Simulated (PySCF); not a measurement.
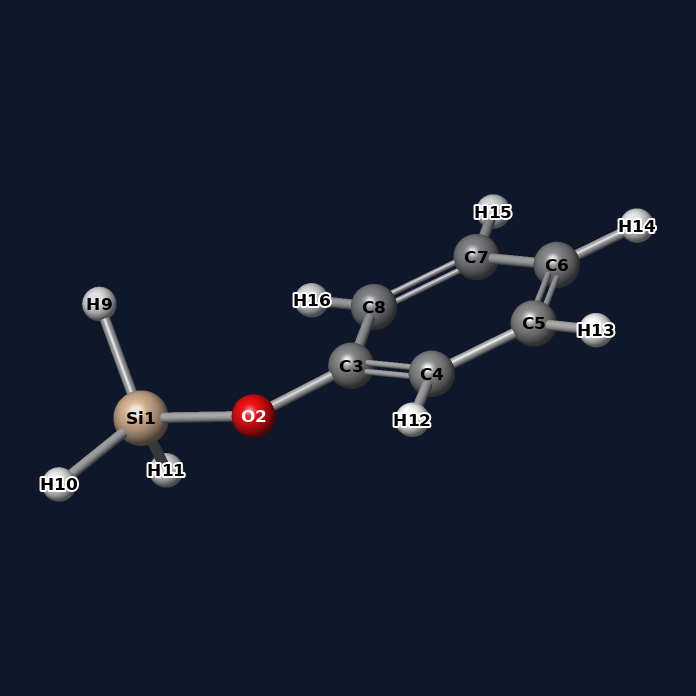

Computed geometry: PBE0-D3(BJ)/def2-SVP optimisation. No frequency run is at hand to confirm it as a minimum. Electric field gradients from the ground-state density, B3LYP/pcJ-1 (PySCF 2.14.0), non-relativistic apart from any core potentials.

Give the largest field-gradient component, the quadrupole coupling constant and the asymmetry for 17O at O2 (Q = −25.6 mb), 2H at H9 (Q = 2.86 mb), 2H at H10 (Q = 2.86 mb).

```
atom  V_zz (a.u.)  e²qQ/h (MHz)     η
  O2        1.625         −9.78  0.18
  H9        0.134         0.090  0.04
 H10        0.140         0.094  0.03
```

The B3LYP/pcJ-1 indirect spin-spin coupling run behind this (16 atoms in its input) took 85 s on one thread (processor not recorded).
